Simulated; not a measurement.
# BeSnC: one candidate structure, part 2 of 3

Aim: relax BeSnC from this start, EuAgBi type (P6_3/mmc, No. 194), and see where it ends.

DFT PBE, scalar-relativistic, plane waves, PAW. Earlier steps stand in the parts before.

### Step 3. Coarse relaxation

input.yaml reads:

```yaml
crystal:
  lattice:
    - [3.8517724131, 0.0, 0.0]
    - [-1.9258862065, 3.3357327593, 0.0]
    - [0.0, 0.0, 6.4280426988]
  atoms:
    - { symbol: Be, position: [0.0, 0.0, 0.0] }
    - { symbol: Be, position: [0.0, 0.0, 0.5] }
    - { symbol: Sn, position: [0.3333333333, 0.6666666667, 0.75] }
    - { symbol: Sn, position: [0.6666666667, 0.3333333333, 0.25] }
    - { symbol: C, position: [0.3333333333, 0.6666666667, 0.25] }
    - { symbol: C, position: [0.6666666667, 0.3333333333, 0.75] }
basis:
  ecutwfc: 420
kpoints:
  mp_grid: { grid: [6, 6, 4] }
hamiltonian:
  xc: pbe
scf:
  occupations: { method: gaussian, width: 0.1 }
  lower_state_search: "off"
output:
  forces: true
  stress: true
  eigenvalues: true
relax:
  adjacent_minimum: "off"
  f_tol: 0.04
  max_steps: 70
  cell: { stress_tol: 0.4 }
```

Launch:

```bash
> dft run input.yaml --threads 1 --pin off --max-ram 2560MiB --backend cpu --events-out ev --progress --plain --runs-dir out
```

Output:

```text
Warning: RAYON_NUM_THREADS=1 ignored (pool sized by the plan → 1); use --threads N
Engine: dft, aarch64-unknown-linux-gnu
Pseudopotentials: kind: paw
Pseudopotential: Be, paw, valence charge 2, recommended cutoff 420 eV (normal), Be.paw
Pseudopotential: Sn, paw, valence charge 14, recommended cutoff 420 eV (normal), Sn.paw
Pseudopotential: C, paw, valence charge 4, recommended cutoff 420 eV (normal), C.paw
Functional definition: PBE
  parameter kappa = 0.804
  parameter beta = 0.06672455060314922
  exchange = pbe_x(kappa = kappa, mu = beta*pi^2/3)
  correlation = pbe_c(beta = beta)
Crystal: 6 atoms, lattice volume = 82.591 Å³
Basis set: ecut = 420 eV, 1641 PW (Γ), exchange–correlation on 54×54×90 points (8 copies of the dense FFT grid, shifted against one another)
Bands: 26, of which v1, the nominal top of the filled ones, is band 20 counted from 1 (19 counted from 0)
Symmetry: 24 space group operations
Space group: P63/mmc (ITA 194), of the structure as read, at distance tolerance 4.4e-5 Å
k-points: 21 of 144
Non-local potential: Be, projectors of the file, l = 0: 2, l = 1: 2, l = 2: 1
Non-local potential: Sn, projectors of the file, l = 0: 2, l = 1: 2, l = 2: 2, l = 3: 2
Non-local potential: C, projectors of the file, l = 0: 2, l = 1: 2, l = 2: 1
PAW form: soft (Blöchl's): semilocal exchange-correlation on the pseudo side does not see the compensation charge
PAW one-centre angular grid: Be, 110 points (default); XC on 64 Gauss nodes
PAW one-centre angular grid: Sn, 590 points (default); XC on 64 Gauss nodes
PAW one-centre angular grid: C, 110 points (default); XC on 64 Gauss nodes
Initial density: superposition of atomic densities (neutral atoms: chi_scale 0, normalization atom), corrected by the library's trained network
Initial wavefunctions: pseudopotential atomic-orbital guess
Functional: x = pbe(κ = 0.804, μ = 0.2195149727645171), c = pbe(β = 0.06672455060314922)
SCF iter   1: F=—  HF=-12724.897230 eV  |F-HF|=—  |Δ(HF+E_count)|=         —  Δρ=4.21e-3  dr2=1.06e-2  ethr=1.77e-3  ⟨swp⟩=6.4  Hψ=2817  notcnv=0
preconditioner: auto → Kerker (q_TF=auto, 2.418 Å⁻¹)  [metal: Δε(μ)=0.027 eV  Ē_g=15.829 eV  σ=0.100 eV  W_gap=0.15  n_scr=22 (ndim 8)  ℏωp=25.8 eV  f_vac=0.000  D(μ)=2.77/eV (n_scr^D=22)]
SCF iter   2: F=—  HF=-12724.893543 eV  |F-HF|=—  |Δ(HF+E_count)|=   3.69e-3  Δρ=2.26e-3  dr2=2.78e-3  ethr=2.66e-5  ⟨swp⟩=2.5  Hψ=1051  notcnv=0
SCF iter   3: F=—  HF=-12724.893341 eV  |F-HF|=—  |Δ(HF+E_count)|=   2.02e-4  Δρ=6.13e-4  dr2=2.87e-4  ethr=6.96e-6  ⟨swp⟩=2.5  Hψ=710  notcnv=0
SCF iter   4: F=—  HF=-12724.893258 eV  |F-HF|=—  |Δ(HF+E_count)|=   8.25e-5  Δρ=2.06e-4  dr2=3.64e-5  ethr=7.17e-7  ⟨swp⟩=2.4  Hψ=885  notcnv=0
SCF iter   5: F=—  HF=-12724.893266 eV  |F-HF|=—  |Δ(HF+E_count)|=   7.94e-6  Δρ=6.38e-5  dr2=2.36e-6  ethr=9.11e-8  ⟨swp⟩=2.0  Hψ=943  notcnv=0
SCF iter   6: F=—  HF=-12724.893265 eV  |F-HF|=—  |Δ(HF+E_count)|=   1.20e-6  Δρ=1.83e-5  dr2=2.18e-7  ethr=5.91e-9  ⟨swp⟩=2.1  Hψ=936  notcnv=0
SCF iter   7: F=-12724.893265 eV  HF=-12724.893265 eV  |F-HF|=1.48e-8  |Δ(HF+E_count)|=   9.41e-8  Δρ=4.35e-6  dr2=1.54e-8  ethr=2.50e-10  ⟨swp⟩=7.1  Hψ=2234  notcnv=0
SCF 1 converged in 7 iterations: F = -12724.893265 eV  dr2 = 1.54e-8
relax step   1: F+E_penalty+E_count = -12724.89326501 eV  Δ(F+E_penalty+E_count) = +0.000e0 eV  max|allowed force component| = 4.225e-16 eV/Å  Δτ_max = 0.0000 Å  P = +8.240 GPa  Ω = 82.591 Å³  (7 SCF iters, dr2 threshold 1.00e-7 eV, accepted)
Crystal: 6 atoms, lattice volume = 91.623 Å³
Basis set: ecut = 420 eV, 1787 PW (Γ), exchange–correlation on 54×54×90 points (8 copies of the dense FFT grid, shifted against one another)
Initial density: handed on by an earlier stage of this run
Initial wavefunctions: those handed on with the density
iter 1 solved again at ethr=2.85e-4 eV; its pass at ethr=3.10e-3 eV (dr2=1.14e-1 eV) is discarded
SCF iter   1: F=—  HF=-12725.064445 eV  |F-HF|=—  |Δ(HF+E_count)|=         —  Δρ=9.10e-3  dr2=1.15e-1  ethr=2.85e-4  ⟨swp⟩=1.0  Hψ=3457  notcnv=0
preconditioner: auto → Kerker (q_TF=auto, 2.376 Å⁻¹)  [metal: Δε(μ)=0.075 eV  Ē_g=15.549 eV  σ=0.100 eV  W_gap=0.41  n_scr=22 (ndim 8)  ℏωp=24.5 eV  f_vac=0.000  D(μ)=2.68/eV (n_scr^D=22)]
SCF iter   2: F=—  HF=-12725.043913 eV  |F-HF|=—  |Δ(HF+E_count)|=   2.05e-2  Δρ=4.52e-3  dr2=2.96e-2  ethr=2.85e-4  ⟨swp⟩=1.1  Hψ=550  notcnv=0
SCF iter   3: F=—  HF=-12725.036843 eV  |F-HF|=—  |Δ(HF+E_count)|=   7.07e-3  Δρ=7.31e-4  dr2=8.36e-4  ethr=7.41e-5  ⟨swp⟩=2.0  Hψ=695  notcnv=0
SCF iter   4: F=—  HF=-12725.036667 eV  |F-HF|=—  |Δ(HF+E_count)|=   1.76e-4  Δρ=2.39e-4  dr2=6.88e-5  ethr=2.09e-6  ⟨swp⟩=2.0  Hψ=753  notcnv=0
SCF iter   5: F=—  HF=-12725.036625 eV  |F-HF|=—  |Δ(HF+E_count)|=   4.15e-5  Δρ=5.21e-5  dr2=2.44e-6  ethr=1.72e-7  ⟨swp⟩=2.3  Hψ=809  notcnv=0
SCF iter   6: F=—  HF=-12725.036625 eV  |F-HF|=—  |Δ(HF+E_count)|=   1.85e-7  Δρ=2.13e-5  dr2=7.24e-7  ethr=1.50e-9  ⟨swp⟩=7.4  Hψ=2592  notcnv=0
SCF iter   7: F=-12725.036625 eV  HF=-12725.036625 eV  |F-HF|=1.27e-8  |Δ(HF+E_count)|=   1.60e-7  Δρ=3.59e-6  dr2=2.17e-8  ethr=1.50e-9  ⟨swp⟩=4.6  Hψ=1764  notcnv=0
SCF 2 converged in 7 iterations: F = -12725.036625 eV  dr2 = 2.17e-8
relax step   2: F+E_penalty+E_count = -12725.03662505 eV  Δ(F+E_penalty+E_count) = -1.434e-1 eV  max|allowed force component| = 1.897e-16 eV/Å  Δτ_max = 0.0000 Å  P = -1.524 GPa  Ω = 91.623 Å³  energy of the carried Pulay correction = -9.395e-3 eV  (7 SCF iters, dr2 threshold 6.00e-7 eV, accepted)
Crystal: 6 atoms, lattice volume = 90.025 Å³
Basis set: ecut = 420 eV, 1763 PW (Γ), exchange–correlation on 54×54×90 points (8 copies of the dense FFT grid, shifted against one another)
iter 1 solved again at ethr=4.56e-6 eV; its pass at ethr=3.10e-3 eV (dr2=1.82e-3 eV) is discarded
SCF iter   1: F=—  HF=-12725.046805 eV  |F-HF|=—  |Δ(HF+E_count)|=         —  Δρ=1.36e-3  dr2=2.49e-3  ethr=4.56e-6  ⟨swp⟩=2.1  Hψ=2910  notcnv=0
preconditioner: auto → Kerker (q_TF=auto, 2.383 Å⁻¹)  [metal: Δε(μ)=0.039 eV  Ē_g=15.511 eV  σ=0.100 eV  W_gap=0.21  n_scr=22 (ndim 8)  ℏωp=24.8 eV  f_vac=0.000  D(μ)=3.28/eV (n_scr^D=22)]
SCF iter   2: F=—  HF=-12725.046373 eV  |F-HF|=—  |Δ(HF+E_count)|=   4.31e-4  Δρ=6.85e-4  dr2=6.55e-4  ethr=4.56e-6  ⟨swp⟩=1.4  Hψ=559  notcnv=0
SCF iter   3: F=—  HF=-12725.046212 eV  |F-HF|=—  |Δ(HF+E_count)|=   1.61e-4  Δρ=1.04e-4  dr2=1.80e-5  ethr=1.64e-6  ⟨swp⟩=2.0  Hψ=695  notcnv=0
SCF iter   4: F=—  HF=-12725.046196 eV  |F-HF|=—  |Δ(HF+E_count)|=   1.64e-5  Δρ=2.06e-5  dr2=5.09e-7  ethr=4.51e-8  ⟨swp⟩=2.0  Hψ=753  notcnv=0
iter 5 did not close the SCF: its close was put off for the readings that it lacked (scf_convergence_deferred on its scf_iter line)
SCF iter   5: F=-12725.046195 eV  HF=-12725.046195 eV  |F-HF|=1.21e-8  |Δ(HF+E_count)|=   1.55e-7  Δρ=6.63e-6  dr2=3.80e-8  ethr=1.27e-9  ⟨swp⟩=2.7  Hψ=978  notcnv=0
SCF iter   6: F=-12725.046195 eV  HF=-12725.046195 eV  |F-HF|=3.45e-9  |Δ(HF+E_count)|=   3.33e-9  Δρ=1.74e-6  dr2=4.89e-9  ethr=9.49e-11  ⟨swp⟩=2.0  Hψ=1816  notcnv=0
SCF 3 converged in 6 iterations: F = -12725.046195 eV  dr2 = 4.89e-9
relax step   3: F+E_penalty+E_count = -12725.04619544 eV  Δ(F+E_penalty+E_count) = -9.570e-3 eV  max|allowed force component| = 2.159e-16 eV/Å  Δτ_max = 0.0000 Å  P = -0.163 GPa  Ω = 90.025 Å³  energy of the carried Pulay correction = -7.816e-3 eV  (6 SCF iters, dr2 threshold 6.00e-7 eV, accepted)
[... from here on, the SCF cycles and remarks between the steps are left out ...]
relax step   4: F+E_penalty+E_count = -12725.04711311 eV  Δ(F+E_penalty+E_count) = -9.177e-4 eV  max|allowed force component| = 1.419e-16 eV/Å  Δτ_max = 0.0000 Å  P = +0.111 GPa  Ω = 89.668 Å³  energy of the carried Pulay correction = -7.482e-3 eV  (6 SCF iters, accepted)
relax step   5: F+E_penalty+E_count = -12725.04954266 eV  Δ(F+E_penalty+E_count) = -2.430e-3 eV  max|allowed force component| = 1.480e-16 eV/Å  Δτ_max = 0.0000 Å  P = +0.237 GPa  Ω = 89.413 Å³  energy of the carried Pulay correction = -7.278e-3 eV  (6 SCF iters, accepted)
relax step   6: F+E_penalty+E_count = -12725.06251649 eV  Δ(F+E_penalty+E_count) = -1.297e-2 eV  max|allowed force component| = 3.855e-16 eV/Å  Δτ_max = 0.0000 Å  P = +0.570 GPa  Ω = 88.808 Å³  energy of the carried Pulay correction = -6.783e-3 eV  (6 SCF iters, dr2 threshold 6.00e-7 eV, accepted)
relax step   7: F+E_penalty+E_count = -12725.13890249 eV  Δ(F+E_penalty+E_count) = -7.639e-2 eV  max|allowed force component| = 3.639e-16 eV/Å  Δτ_max = 0.0000 Å  P = +1.013 GPa  Ω = 87.095 Å³  energy of the carried Pulay correction = -5.329e-3 eV  (6 SCF iters, dr2 threshold 6.00e-7 eV, accepted)
relax step   8: F+E_penalty+E_count = -12725.30452577 eV  Δ(F+E_penalty+E_count) = -1.656e-1 eV  max|allowed force component| = 3.886e-16 eV/Å  Δτ_max = 0.0000 Å  P = -0.203 GPa  Ω = 85.656 Å³  energy of the carried Pulay correction = -4.335e-3 eV  (5 SCF iters, dr2 threshold 6.00e-7 eV, accepted)
relax step   9: F+E_penalty+E_count = -12725.50392966 eV  Δ(F+E_penalty+E_count) = -1.994e-1 eV  max|allowed force component| = 2.159e-16 eV/Å  Δτ_max = 0.0000 Å  P = +1.377 GPa  Ω = 82.252 Å³  energy of the carried Pulay correction = -1.023e-3 eV  (5 SCF iters, dr2 threshold 6.00e-7 eV, accepted)
relax step  10: F+E_penalty+E_count = -12725.78899653 eV  Δ(F+E_penalty+E_count) = -2.851e-1 eV  max|allowed force component| = 3.500e-16 eV/Å  Δτ_max = 0.0000 Å  P = +1.498 GPa  Ω = 80.031 Å³  energy of the carried Pulay correction = +1.020e-3 eV  (6 SCF iters, dr2 threshold 6.00e-7 eV, accepted)
relax step  11: F+E_penalty+E_count = -12726.08328469 eV  Δ(F+E_penalty+E_count) = -2.943e-1 eV  max|allowed force component| = 4.348e-16 eV/Å  Δτ_max = 0.0000 Å  P = +1.358 GPa  Ω = 78.326 Å³  energy of the carried Pulay correction = +2.486e-3 eV  (6 SCF iters, dr2 threshold 6.00e-7 eV, accepted)
relax step  12: F+E_penalty+E_count = -12726.35891339 eV  Δ(F+E_penalty+E_count) = -2.756e-1 eV  max|allowed force component| = 7.286e-17 eV/Å  Δτ_max = 0.0000 Å  P = +3.101 GPa  Ω = 76.533 Å³  energy of the carried Pulay correction = +4.090e-3 eV  (6 SCF iters, dr2 threshold 6.00e-7 eV, accepted)
relax step  13: F+E_penalty+E_count = -12726.37318756 eV  Δ(F+E_penalty+E_count) = -1.427e-2 eV  max|allowed force component| = 1.642e-16 eV/Å  Δτ_max = 0.0000 Å  P = -1.558 GPa  Ω = 80.527 Å³  energy of the carried Pulay correction = -1.199e-3 eV  (6 SCF iters, dr2 threshold 6.00e-7 eV, accepted)
relax step  14: F+E_penalty+E_count = -12726.41532791 eV  Δ(F+E_penalty+E_count) = -4.214e-2 eV  max|allowed force component| = 1.727e-16 eV/Å  Δτ_max = 0.0000 Å  P = -1.262 GPa  Ω = 79.749 Å³  energy of the carried Pulay correction = -1.118e-5 eV  (5 SCF iters, dr2 threshold 6.00e-7 eV, accepted)
relax step  15: F+E_penalty+E_count = -12726.42112449 eV  Δ(F+E_penalty+E_count) = -5.797e-3 eV  max|allowed force component| = 1.850e-16 eV/Å  Δτ_max = 0.0000 Å  P = +0.095 GPa  Ω = 78.832 Å³  energy of the carried Pulay correction = +1.035e-3 eV  (5 SCF iters, dr2 threshold 6.00e-7 eV, accepted)
relax step  16: F+E_penalty+E_count = -12726.46520360 eV  Δ(F+E_penalty+E_count) = -4.408e-2 eV  max|allowed force component| = 2.082e-16 eV/Å  Δτ_max = 0.0000 Å  P = +0.543 GPa  Ω = 78.832 Å³  stress off target by 7.87e-1 GPa  SCF on the basis re-selected at this cell (its energy is not comparable with the rows above)  (5 SCF iters)
relax step  17: F+E_penalty+E_count = -12726.46610816 eV  Δ(F+E_penalty+E_count) = -9.046e-4 eV  max|allowed force component| = 1.773e-16 eV/Å  Δτ_max = 0.0000 Å  P = +0.058 GPa  Ω = 79.250 Å³  energy of the carried Pulay correction = -4.251e-4 eV  (4 SCF iters, dr2 threshold 6.00e-7 eV, accepted)
iter 1 solved again at ethr=3.37e-7 eV; its pass at ethr=3.10e-3 eV (dr2=1.35e-4 eV) is discarded
SCF iter   1: F=—  HF=-12726.466500 eV  |F-HF|=—  |Δ(HF+E_count)|=         —  Δρ=1.63e-5  dr2=8.75e-8  ethr=3.37e-7  ⟨swp⟩=2.9  Hψ=3984  notcnv=0
eigensolver tolerance schedule: the retry pair's looser diagonalisation over-reported the residual by 1539.35 of it (diagonalisation noise at 0.20 of the residual, at the tolerance the schedule requests for it); recorded, not acted on — ethr = c·dr2/N_el stays at c = 1.0e-1
preconditioner: auto → Kerker (q_TF=auto, 2.434 Å⁻¹)  [metal: Δε(μ)=0.085 eV  Ē_g=15.955 eV  σ=0.100 eV  W_gap=0.45  n_scr=20 (ndim 8)  ℏωp=26.4 eV  f_vac=0.000  D(μ)=3.33/eV (n_scr^D=22)]
SCF iter   2: F=—  HF=-12726.466524 eV  |F-HF|=—  |Δ(HF+E_count)|=   2.41e-5  Δρ=8.78e-6  dr2=2.19e-8  ethr=2.19e-10  ⟨swp⟩=2.7  Hψ=1025  notcnv=0
SCF iter   3: F=—  HF=-12726.466524 eV  |F-HF|=—  |Δ(HF+E_count)|=   2.30e-8  Δρ=2.92e-6  dr2=4.08e-9  ethr=5.46e-11  ⟨swp⟩=2.1  Hψ=763  notcnv=0
SCF iter   4: F=-12726.466524 eV  HF=-12726.466524 eV  |F-HF|=1.82e-11  |Δ(HF+E_count)|=   1.20e-9  Δρ=4.78e-7  dr2=1.24e-10  ethr=9.60e-12  ⟨swp⟩=4.9  Hψ=1998  notcnv=0
SCF 18 converged in 4 iterations: F = -12726.466524 eV  dr2 = 1.24e-10
relax step  18: F+E_penalty+E_count = -12726.46652407 eV  Δ(F+E_penalty+E_count) = -4.159e-4 eV  max|allowed force component| = 1.087e-16 eV/Å  Δτ_max = 0.0000 Å  P = +0.064 GPa  Ω = 79.250 Å³  stress off target by 7.37e-2 GPa  SCF on the basis re-selected at this cell (its energy is not comparable with the rows above)  (4 SCF iters)
basis re-selected at this cell: Δ(F+E_penalty+E_count) = -4.159e-4 eV, ΔP = +0.006 GPa vs the last step (what re-selecting the basis moved, of the pressure what is left beyond the Pulay correction that the steps carried, after the strain that the cell walked since its last selection, with what the two solves' SCF thresholds leave and, on support functions, any second-order correction that the steps lacked; it is no measure of the basis error at this ecutwfc). This SCF's stress stands 7.37e-2 GPa from its target on what of the cell is left free (relax.cell.stress_tol is 4.00e-1 GPa) and its largest allowed force component is 1.09e-16 eV/Å (relax.f_tol is 4.00e-2 eV/Å): within both
SCF converged after 4 iterations
Free energy (F): -12726.466524 eV
Harris-Foulkes:  -12726.466524 eV  (|F-HF|=1.82e-11)
Internal energy: -12726.449855 eV  (E = F + TS)
E sigma→0 (E₀):  -12726.458190 eV
Entropy (-TS):   -0.016669 eV (-2.778 meV/atom)
Fermi energy:    11.330437 eV
--- Per-component energies (eV) ---
  E_band       = -90.637984
  E_kinetic    = 572.754574
  E_local      = -1905.032761  (includes V_loc(G=0)·N_el)
  E_nonlocal   = 2.348216
  E_hartree    = 1158.894306
  E_xc         = -894.444592
  E_vxc        = -345.271616  (∫ρ·V_xc dr)
  E_paw        = -8593.899655  (= ΣΔE_a)
  E_vpaw       = -733.224798  (= ΣTr[D̂ρ^β])
  E_aug_tail   = 0.000005  (compensation charges beyond the density's cutoff)
  E_ewald      = -3067.069948
  E_smearing   = -0.016669  (= −TS)
  E_closure    = 0.000000  (closes the sum)
  Σ components = -12726.466524   (vs F -12726.466524, Δ=0.00e0)
--- Forces (eV/Å), atoms counted from 1 ---
  atom   1  Be     0.00000000    -0.00000000     0.00000000
  atom   2  Be     0.00000000     0.00000000    -0.00000000
  atom   3  Sn    -0.00000000     0.00000000     0.00000000
  atom   4  Sn     0.00000000    -0.00000000    -0.00000000
  atom   5  C      0.00000000    -0.00000000    -0.00000000
  atom   6  C     -0.00000000     0.00000000     0.00000000
  max |Σ_I F_I| component: 3.70e-17 eV/Å
--- Stress (GPa, compression-positive) ---
        0.073667      -0.000000      -0.000000
       -0.000000       0.073667      -0.000000
       -0.000000      -0.000000       0.043856
  P = ⅓ Tr σ = 0.0637 GPa (0.637 kbar)
--- Band table (eV; the first three rows and the last of 21) ---
  k-point 0: bands = ["-10.4225", "-10.3380", "-10.3380", "-10.3133", "-10.3133", "-10.3062", "-10.3062", "-10.2676", "-10.2255", "-10.2255", "-2.7222", "2.0782", "4.8043", "5.8179", "7.3188", "7.3188", "8.0237", "8.7210", "8.7210", "9.1576", "11.4560", "11.4560", "12.7448", "12.9004", "15.2334", "15.2334"]
  k-point 1: bands = ["-10.3906", "-10.3614", "-10.3614", "-10.3293", "-10.3293", "-10.2801", "-10.2741", "-10.2741", "-10.2216", "-10.2216", "-2.3426", "0.6582", "4.6372", "6.7312", "7.7182", "7.7182", "8.3265", "9.0148", "9.0148", "9.8944", "10.7637", "10.7637", "12.3344", "12.6419", "12.6419", "14.0684"]
  k-point 2: bands = ["-10.3600", "-10.3600", "-10.3600", "-10.3600", "-10.3257", "-10.3257", "-10.2349", "-10.2349", "-10.2349", "-10.2349", "-1.1883", "-1.1883", "5.3641", "5.3641", "8.7341", "8.7341", "8.7341", "8.7341", "10.3903", "10.3903", "10.7862", "10.7862", "10.7862", "10.7862", "13.5399", "13.5399"]
  k-point 20: bands = ["-10.3248", "-10.3248", "-10.3152", "-10.3152", "-10.3064", "-10.3064", "-10.2811", "-10.2811", "-10.2736", "-10.2736", "0.3054", "0.3054", "2.3967", "2.3967", "4.9723", "4.9723", "10.5059", "10.5059", "11.4907", "11.4907", "12.2660", "12.2660", "14.6166", "14.6166", "16.0688", "16.0688"]
--- Relaxed structure (16 steps of the walk, 16 accepted, 2 SCFs on fresh bases) ---
  F+E_penalty+E_count = -12726.46652407 eV   max|allowed force component| = 1.087e-16 eV/Å   (the final SCF, on the basis selected at the relaxed cell)
  cell:  # Å, volume = 79.2497 Å³
    - [4.425602470260428, -3.3168032195550617e-11, -9.87989260423438e-33]
    - [-2.2128012351014896, 3.8326841663132805, 5.24805077679737e-33]
    - [-1.6109053781381673e-32, 2.7983558498907507e-34, 4.672207571353909]
  atoms:
    - { symbol: Be, position: [-1.631719613216434e-33, -9.887347901538647e-34, -5.5383719378787585e-34] }
    - { symbol: Be, position: [-1.0728866937457927e-34, -6.711849305337475e-34, 0.4999999999999999] }
    - { symbol: Sn, position: [0.33333333333333326, 0.6666666666666665, 0.7499999999999999] }
    - { symbol: Sn, position: [0.6666666666666665, 0.33333333333333326, 0.24999999999999994] }
    - { symbol: C, position: [0.33333333333333326, 0.6666666666666665, 0.24999999999999994] }
    - { symbol: C, position: [0.6666666666666665, 0.33333333333333326, 0.7499999999999999] }
```

Wall time 48 s (1 thread of Arm Neoverse V2, shared host); peak memory 0.36 GiB.

Relaxation path:

```csv
step,E - E(step 1) (eV/cell),largest force component (eV/Å),pressure (GPa),volume (Å³)
1,0.0000,0.0000,8.24,82.59
2,-0.1434,0.0000,-1.52,91.62
3,-0.1529,0.0000,-0.16,90.03
4,-0.1538,0.0000,0.11,89.67
5,-0.1563,0.0000,0.24,89.41
6,-0.1693,0.0000,0.57,88.81
7,-0.2456,0.0000,1.01,87.09
8,-0.4113,0.0000,-0.20,85.66
9,-0.6107,0.0000,1.38,82.25
10,-0.8957,0.0000,1.50,80.03
11,-1.1900,0.0000,1.36,78.33
12,-1.4656,0.0000,3.10,76.53
13,-1.4799,0.0000,-1.56,80.53
14,-1.5221,0.0000,-1.26,79.75
15,-1.5279,0.0000,0.09,78.83
16,-1.5719,0.0000,0.54,78.83
17,-1.5728,0.0000,0.06,79.25
18,-1.5733,0.0000,0.06,79.25
```

Step 1 is the start. Steps 16, 18 each repeat the geometry before them on a plane-wave basis chosen anew, so the energy can jump there without any move.

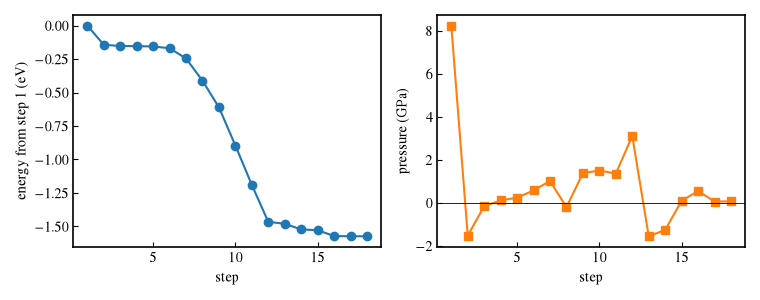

Energy and pressure along the relaxation.

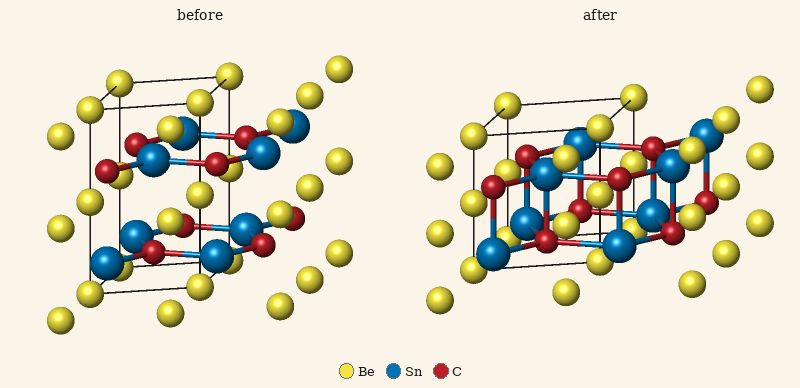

The structure before (left) and after (right) the relaxation, drawn at the same scale.

|  | before | after | change |
| --- | --- | --- | --- |
| a (Å) | 3.852 | 4.426 | +14.9 % |
| b (Å) | 3.852 | 4.426 | +14.9 % |
| c (Å) | 6.428 | 4.672 | -27.3 % |
| volume (Å³/atom) | 13.77 | 13.21 | -4.0 % |
| shortest distance (Å) | 2.224 | 2.336 | +5.0 % |
| space group (0.01 Å) | P6_3/mmc | P6_3/mmc | same |

Forces and stress were held to the start's 24 operations: a distortion of lower symmetry was not tested.

(Continued in part 3 of 3.)
